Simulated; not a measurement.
Nudged elastic band of AlSiNH6ClF (part 2 of 2)

Continued. System: AlSiNH6ClF. Method: RKS PBE/def2-SVP. It belongs to a series of runs on one base structure; here: band between the two ends.

Geometry of the input (Å):
```
Al 0.0444  -0.3162  0.1149
F  -0.2192  -1.2834  1.4620
Cl 1.9416  -0.3419  -0.8132
N  -1.3517  0.3852  -0.7435
H  -2.3241  0.2552  -0.4556
H  -1.3101  0.7513  -1.6969
Si -0.0638  2.6332  1.0394
H  0.7303  3.5068  1.9730
H  0.2986  2.9511  -0.3756
H  -1.5259  2.7538  1.3326
H  0.3968  1.2198  1.3980
```

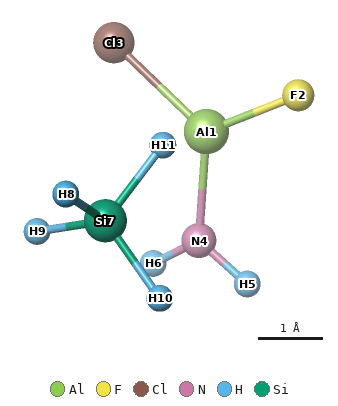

Fig. 1: The structure as given in the input (ball-and-stick view, seen at a tilt; atoms are numbered from 1 in the order of the input). Sticks mark near contacts.

What the program printed, continued:
```
NEB iter  40: max|band force component| = 5.029e-2 eV/Å  barrier→ = 1.4695 eV  barrier← = 0.1111 eV  CI = image 4  Δτ_max = 0.0154 Å  (148 SCF iters)
the calculation of the forces begins
reference -31275.45964614 eV, -1149.3519427278 hartree; 33, 33 occupied and 79, 79 virtual orbitals, 1252 factors
1252 factors; their error is unknown
mean field -31275.41388989 eV, -1149.3502612165 hartree, gradient 1.2e-5 eV, S^2 0.000000; 1 other end points of the search recorded, 0 dependent functions left out
the calculation of the forces begins
reference -31275.41393221 eV, -1149.3502627717 hartree; 33, 33 occupied and 79, 79 virtual orbitals, 1252 factors
NEB iter  41: max|band force component| = 2.781e-2 eV/Å  barrier→ = 1.4693 eV  barrier← = 0.1109 eV  CI = image 4  Δτ_max = 0.0000 Å  (281 SCF iters)
```

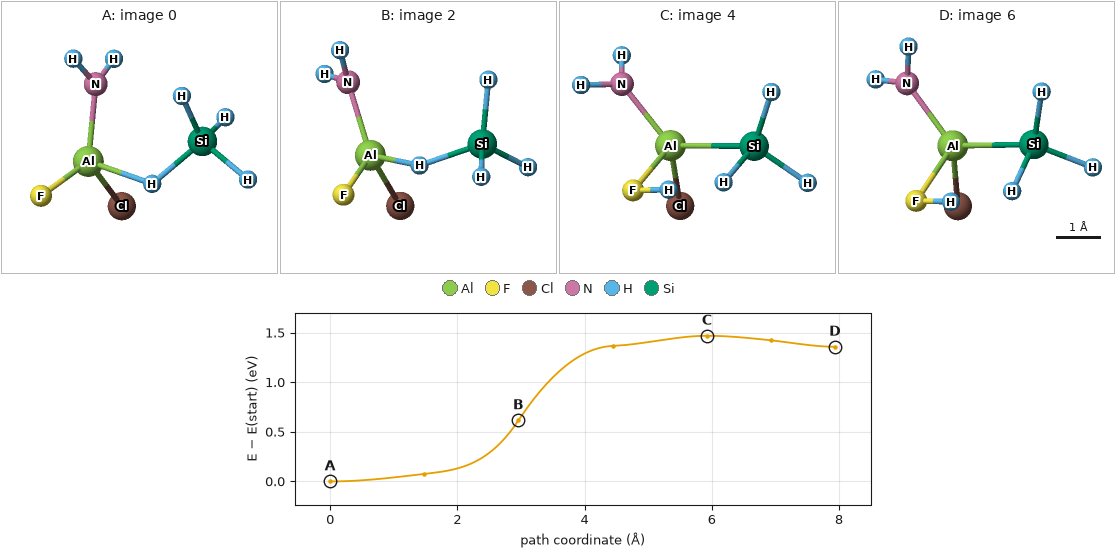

Fig. 2: Images of the last band (counted from 0; ball-and-stick, seen at a tilt) above the energy along the path; the line is a cubic interpolation that uses the forces. The highest image is number 4, 1.469 eV above the start and 0.111 eV above the end (the climbing image); the end lies 1.358 eV above the start. The path is 7.94 Å long. The band converged in 41 iterations.

```
Total energy: -31275.41393221 eV, -1149.3502627717 hartree
Atom 0 at    -0.082957     0.582877    -0.391240 Å, force    -0.002220     0.005369    -0.011707 eV/Å
Atom 1 at     0.058870    -0.085199     1.497517 Å, force    -0.001120     0.001507     0.018755 eV/Å
Atom 2 at     1.721385    -0.017213    -1.371386 Å, force    -0.000207    -0.000161    -0.000934 eV/Å
Atom 3 at    -1.691802    -0.084441    -0.828706 Å, force    -0.008102    -0.008312    -0.015405 eV/Å
Atom 4 at    -2.127530    -0.845100    -0.300311 Å, force     0.004596     0.003428     0.009767 eV/Å
Atom 5 at    -2.029751    -0.119510    -1.793834 Å, force     0.004875     0.005061     0.003668 eV/Å
Atom 6 at     0.111135     2.768846     0.746058 Å, force    -0.004398    -0.006316     0.005978 eV/Å
Atom 7 at     0.242208     2.202432     2.209067 Å, force    -0.003257     0.006579    -0.003545 eV/Å
Atom 8 at     1.355857     3.610755     0.658105 Å, force     0.003737     0.001414     0.001300 eV/Å
Atom 9 at    -1.084622     3.671335     0.903729 Å, force     0.000891     0.000551    -0.000029 eV/Å
Atom 10 at     0.144105     0.830020     1.906200 Å, force     0.005204    -0.009119    -0.007849 eV/Å
Dipole moment:    -0.364932     0.043555     0.269826 e Å
this run last wrote the band of iteration 41 to [file]
```

The last band as extended XYZ (Å, eV, eV/Å):
```
11
Properties=species:S:1:pos:R:3:forces:R:3 image=0 energy=-31276.88321
Al    0.0444   -0.3162    0.1149    0.0107  -0.0154   0.0182
F    -0.2192   -1.2834    1.4620    0.0062   0.0053  -0.0073
Cl    1.9416   -0.3419   -0.8132   -0.0147   0.0005   0.0042
N    -1.3517    0.3852   -0.7435    0.0007   0.0166  -0.0217
H    -2.3241    0.2552   -0.4556   -0.0039  -0.0054   0.0113
H    -1.3101    0.7513   -1.6969    0.0018  -0.0002  -0.0034
Si   -0.0638    2.6332    1.0394   -0.0141  -0.0134  -0.0028
H     0.7303    3.5068    1.9730   -0.0007   0.0003   0.0013
H     0.2986    2.9511   -0.3756   -0.0019  -0.0014   0.0094
H    -1.5259    2.7538    1.3326    0.0189  -0.0010  -0.0041
H     0.3968    1.2198    1.3980   -0.0030   0.0142  -0.0052
11
Properties=species:S:1:pos:R:3:forces:R:3 image=1 energy=-31276.80749
Al   -0.0131   -0.2939   -0.0058    0.0046  -0.0184   0.0005
F    -0.0046   -1.1110    1.4628   -0.0129  -0.0302   0.0002
Cl    1.8066   -0.0778   -1.0575    0.0063   0.0010   0.0150
N    -1.5374    0.0570   -0.8415    0.0075   0.0044   0.0085
H    -2.4657   -0.0758   -0.4353    0.0046  -0.0137   0.0030
H    -1.6094    0.2224   -1.8468    0.0075   0.0554  -0.0063
Si    0.0824    2.7903    1.1739   -0.0058   0.0013   0.0001
H     0.6810    3.3420    2.4344    0.0158   0.0320  -0.0106
H     0.9045    3.1552   -0.0216   -0.0191  -0.0165  -0.0253
H    -1.3421    3.2235    1.0177   -0.0079  -0.0131   0.0086
H     0.1147    1.2829    1.3549   -0.0005  -0.0022   0.0063
11
Properties=species:S:1:pos:R:3:forces:R:3 image=2 energy=-31276.26683
Al   -0.0460   -0.0102   -0.1179    0.0492  -0.5133   0.2247
F     0.1808   -0.5989    1.4660   -0.0297  -0.4255  -0.0965
Cl    1.6867   -0.0397   -1.3304    0.0079   0.0987  -0.0040
N    -1.6312   -0.0426   -0.9234   -0.0042   0.0471   0.0056
H    -2.5446    0.1412   -0.5050    0.0285  -0.0507   0.1036
H    -1.7508   -0.6554   -1.7350   -0.0014   0.1799  -0.1200
Si    0.1305    2.7990    1.1829    0.0641   0.0469   0.3573
H     0.4338    2.8020    2.6376    0.0725   0.4903   0.3556
H     1.2293    3.4354    0.3921   -0.0064  -0.1815  -0.1078
H    -1.2030    3.4184    0.8989   -0.0312  -0.1503  -0.0769
H     0.1316    1.2657    1.2695   -0.1493   0.4585  -0.6415
11
Properties=species:S:1:pos:R:3:forces:R:3 image=3 energy=-31275.51615
Al   -0.0886    0.5680   -0.3720    0.0006   0.0070  -0.0078
F     0.2234   -0.1406    1.5540    0.0164   0.0030   0.0295
Cl    1.6855   -0.1042   -1.3500   -0.0037  -0.0013   0.0024
N    -1.6412   -0.0878   -0.9502    0.0091   0.0192   0.0158
H    -2.5658    0.1891   -0.6171   -0.0267   0.0323  -0.0226
H    -1.7254   -0.8444   -1.6315    0.0092  -0.0371  -0.0034
Si    0.0483    2.7341    0.8109   -0.0048  -0.0037   0.0183
H     0.3503    2.2382    2.2583    0.0009   0.0144  -0.0068
H     1.2133    3.6478    0.5409   -0.0047  -0.0010  -0.0062
H    -1.1903    3.5665    1.0213   -0.0032  -0.0060   0.0036
H     0.3076    0.7481    1.9706    0.0068  -0.0268  -0.0229
11
Properties=species:S:1:pos:R:3:forces:R:3 image=4 energy=-31275.41389
Al   -0.0830    0.5829   -0.3912   -0.0022   0.0054  -0.0117
F     0.0589   -0.0852    1.4975   -0.0011   0.0015   0.0188
Cl    1.7214   -0.0172   -1.3714   -0.0002  -0.0002  -0.0009
N    -1.6918   -0.0844   -0.8287   -0.0081  -0.0083  -0.0154
H    -2.1275   -0.8451   -0.3003    0.0046   0.0034   0.0098
H    -2.0298   -0.1195   -1.7938    0.0049   0.0051   0.0037
Si    0.1111    2.7688    0.7461   -0.0044  -0.0063   0.0060
H     0.2422    2.2024    2.2091   -0.0033   0.0066  -0.0035
H     1.3559    3.6108    0.6581    0.0037   0.0014   0.0013
H    -1.0846    3.6713    0.9037    0.0009   0.0006   0.0000
H     0.1441    0.8300    1.9062    0.0052  -0.0091  -0.0078
11
Properties=species:S:1:pos:R:3:forces:R:3 image=5 energy=-31275.45960
Al   -0.0692    0.5278   -0.3466    0.0032  -0.0077   0.0056
F     0.1682   -0.0986    1.5708    0.0059  -0.0095   0.0059
Cl    1.7305   -0.2290   -1.2210    0.0010  -0.0155   0.0130
N    -1.7034   -0.0918   -0.7560   -0.0147   0.0021  -0.0055
H    -1.9175   -1.0913   -0.8167    0.0289  -0.0189  -0.0382
H    -2.3196    0.4110   -1.4002   -0.0161   0.0406   0.0372
Si    0.0883    2.7544    0.7049   -0.0073  -0.0016  -0.0017
H     0.2409    2.2622    2.1831   -0.0052   0.0030  -0.0029
H     1.3198    3.6051    0.5448   -0.0024   0.0015  -0.0091
H    -1.1180    3.6497    0.8166   -0.0043  -0.0019  -0.0089
H     0.1968    0.8153    1.9555    0.0111   0.0080   0.0047
11
Properties=species:S:1:pos:R:3:forces:R:3 image=6 energy=-31275.52479
Al   -0.0809    0.4956   -0.3007   -0.0036   0.0039  -0.0048
F     0.1144   -0.0752    1.6995    0.0018  -0.0033  -0.0074
Cl    1.7026   -0.3893   -1.0714   -0.0005   0.0006   0.0031
N    -1.6410   -0.0980   -0.9243    0.0161  -0.0043   0.0009
H    -1.7605   -0.9744   -1.4369   -0.0093  -0.0007  -0.0013
H    -2.5375    0.3820   -0.8289   -0.0055   0.0033   0.0005
Si    0.0855    2.7452    0.7020   -0.0023  -0.0074  -0.0013
H     0.4130    2.3748    2.1764   -0.0013  -0.0019   0.0010
H     1.2281    3.6498    0.3282    0.0011   0.0019   0.0005
H    -1.1666    3.5704    0.8562    0.0006   0.0002  -0.0016
H     0.2599    0.8338    2.0351    0.0028   0.0076   0.0103
```

Results in brief:

```csv
quantity,value
outcome,converged
"highest image above the start",1.469 eV
"highest image above the end",0.111 eV
hardware,"4 threads of AMD EPYC (Zen 3), 32 GiB of memory available, shared host"
wall time,3.3 min (CPU time 12 min)
peak memory,0.18 GiB
```

Remarks:

Whether the highest image is a saddle point, and of what order, was not checked.
